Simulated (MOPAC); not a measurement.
**C2H4FNO (SMILES C/N=C(/O)F): PM7**

Aim: a structure relaxation of C2H4FNO. 

The calculation is run with MOPAC 23.2.5.

8 further runs of the same task are left out: 1 that didn't finish, 7 set aside as unsound or not needed.

### 1 The system as given

The species is C2H4FNO (9 atoms), meant as a singlet with charge 0. SMILES: `C/N=C(/O)F`. All atoms were displaced at random from a relaxed shape. The run starts from this shape.

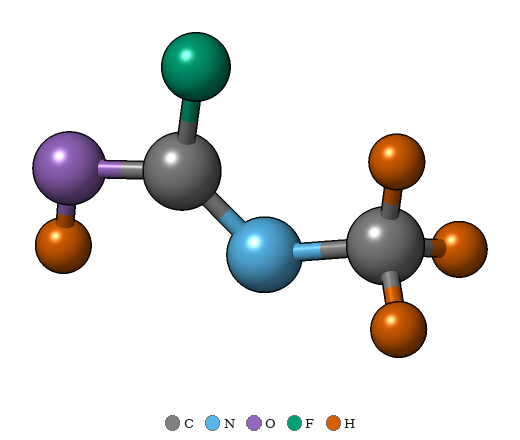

Viewed from a chosen angle; carbon grey, nitrogen blue, oxygen purple, fluorine teal, hydrogen orange.

### 2 A structure relaxation at PM7

job.mop reads:

```
CYCLES=300 GNORM=0.01 DISP PRECISE GRADIENTS PM7 AUX(PRECISION=9) THREADS=1
C2H4FNO, PM7

C      1.121004 1     0.417027 1     0.594358 1
N      0.242303 1    -0.522141 1    -0.054348 1
C     -0.893444 1    -0.175015 1    -0.434788 1
O     -1.774454 1    -0.931489 1    -1.042957 1
F     -1.396142 1     1.054266 1    -0.319867 1
H      2.041859 1     0.455869 1     0.044943 1
H      1.372299 1     0.044831 1     1.598391 1
H      0.709477 1     1.416613 1     0.710156 1
H     -1.368453 1    -1.814300 1    -1.109196 1
```

Launch:

```sh
$ mopac job.mop
```

job.out:

```text
MOPAC v23.2.5
PM7 CALCULATION RESULTS
[...]
 *  GNORM      - EXIT WHEN GRADIENT NORM DROPS BELOW 0.010
[...]
           Empirical Formula: C2 H4 N O F  =     9 atoms
      MOLECULAR POINT GROUP   :   Cs
[...]
 CYCLE:     1 TIME:   0.004 TIME LEFT:  2.00D  GRAD.:   108.190 HEAT: -77.48297
[...]
 CYCLE:   101 TIME:   0.000 TIME LEFT:  2.00D  GRAD.:     0.024 HEAT: -82.75332
[...]
     SCF FIELD WAS ACHIEVED
[...]
                              SUM =        -82.75332 KCAL/MOL = FINAL HEAT OF FORMATION
          TOTAL ENERGY            =      -1246.70333 EV
          ELECTRONIC ENERGY       =      -3575.49803 EV
          CORE-CORE REPULSION     =       2328.79469 EV
          COSMO AREA              =        104.89 SQUARE ANGSTROMS
          COSMO VOLUME            =         87.67 CUBIC ANGSTROMS
          GRADIENT NORM           =          0.02431          =       0.00810 PER ATOM
          IONIZATION POTENTIAL    =         10.725299 EV
          HOMO LUMO ENERGIES (EV) =        -10.725  0.652
          NO. OF FILLED LEVELS    =         15
          MOLECULAR WEIGHT        =         77.0581         POINT GROUP:  Cs
[...]
                             CARTESIAN COORDINATES
   1    C        1.157106765     0.389240100     0.668609809
   2    N        0.185792746    -0.513554731     0.085927529
   3    C       -0.899673456    -0.122091048    -0.456072079
   4    O       -1.799407348    -0.968720455    -0.997475621
   5    F       -1.367257351     1.105862707    -0.605608522
   6    H        1.604256159     1.074666047    -0.072766741
   7    H        1.973734838    -0.238459836     1.081504493
   8    H        0.746409077     0.992074925     1.497333471
   9    H       -1.487667012    -1.919725644    -0.908185518
           Empirical Formula: C2 H4 N O F  =     9 atoms
      MOLECULAR POINT GROUP   :   Cs
[...]
              NET ATOMIC CHARGES AND DIPOLE CONTRIBUTIONS
  ATOM NO.   TYPE          CHARGE      No. of ELECS.   s-Pop       p-Pop
    1          C          -0.235896        4.2359     1.05418     3.18172
    2          N          -0.511951        5.5120     1.74234     3.76961
    3          C           0.547098        3.4529     1.09199     2.36091
    4          O          -0.449668        6.4497     1.84714     4.60253
    5          F          -0.173565        7.1736     1.96771     5.20586
    6          H           0.146797        0.8532     0.85320
    7          H           0.166510        0.8335     0.83349
    8          H           0.145985        0.8540     0.85401
    9          H           0.364692        0.6353     0.63531
 DIPOLE           X         Y         Z       TOTAL
 POINT-CHG.     1.521    -0.429     0.765     1.756
 HYBRID        -0.411     0.400    -0.185     0.603
 SUM            1.110    -0.029     0.580     1.253
[...]
 * JOB ENDED NORMALLY *
[...]
```

Run time: 0.31 s. Hardware: 1 thread of Arm Neoverse N1, shared host.

Step by step:

| step | energy from the first frame kept (eV) | largest force (eV/Å) |
| --- | --- | --- |
| 0 | 0.0000 | 3.0308 |
| 5 | -0.1803 | 0.4182 |
| 10 | -0.2154 | 0.1554 |
| 15 | -0.2230 | 0.0503 |
| 20 | -0.2239 | 0.0215 |
| 25 | -0.2240 | 0.0040 |
| 30 | -0.2240 | 0.0003 |
| 35 | -0.2240 | 0.0006 |
| 40 | -0.2241 | 0.0326 |
| 45 | -0.2243 | 0.0082 |
| 50 | -0.2242 | 0.0675 |
| 55 | -0.2252 | 0.0762 |
| 60 | -0.2268 | 0.0490 |
| 65 | -0.2272 | 0.0466 |
| 70 | -0.2280 | 0.0243 |
| 75 | -0.2284 | 0.0183 |
| 80 | -0.2285 | 0.0044 |
| 85 | -0.2285 | 0.0065 |
| 90 | -0.2285 | 0.0143 |
| 95 | -0.2285 | 0.0317 |
| 100 | -0.2285 | 0.0005 |

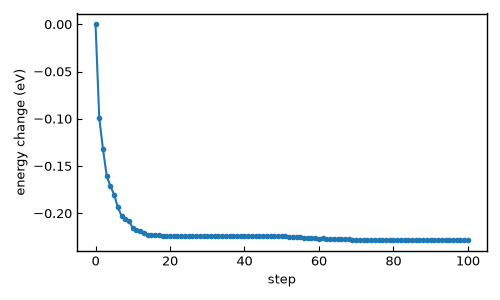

Energy along the run.

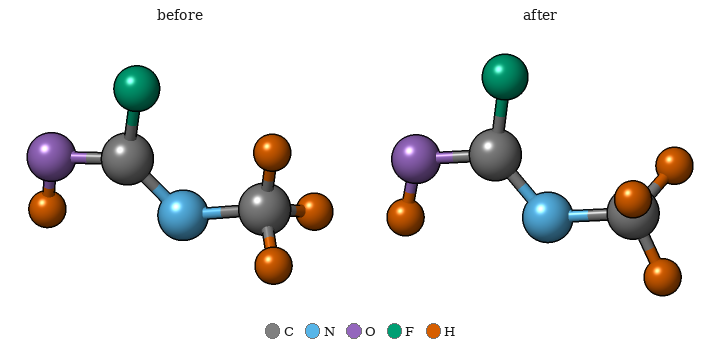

Before and after, at one scale.

After the run. Bond lengths: C1–N2 1.448 Å, N2–C3 1.275 Å, C3–O4 1.349 Å, C3–F5 1.322 Å, C1–H6 1.104 Å, C1–H7 1.110 Å, C1–H8 1.104 Å, O4–H9 1.005 Å. Some angles: C1–N2–C3 123.4°, N2–C3–O4 123.1°, N2–C3–F5 129.4°, O4–C3–F5 107.6°, N2–C1–H6 112.9°, N2–C1–H7 106.9°, N2–C1–H8 113.1°, C3–O4–H9 110.6°, H6–C1–H7 107.6°, H6–C1–H8 108.4°.

### 3 Outcome

At PM7:

```
               quantity           value
total energy at the end    -45.81550 Eh
          dipole moment          1.25 D
            HOMO energy       -10.72 eV
            LUMO energy         0.65 eV
          HOMO–LUMO gap        11.38 eV
      dispersion energy    -1.44 kJ/mol
      heat of formation  -82.8 kcal/mol
```

**Reading.** At the final geometry: Bond lengths: C1–N2 1.448 Å, N2–C3 1.275 Å, C3–O4 1.349 Å, C3–F5 1.322 Å, C1–H6 1.104 Å, C1–H7 1.110 Å, C1–H8 1.104 Å, O4–H9 1.005 Å. Some angles: C1–N2–C3 123.4°, N2–C3–O4 123.1°, N2–C3–F5 129.4°, O4–C3–F5 107.6°, N2–C1–H6 112.9°, N2–C1–H7 106.9°, N2–C1–H8 113.1°, C3–O4–H9 110.6°, H6–C1–H7 107.6°, H6–C1–H8 108.4°. The optimisation took 100 steps and changed the energy by -0.229 eV.
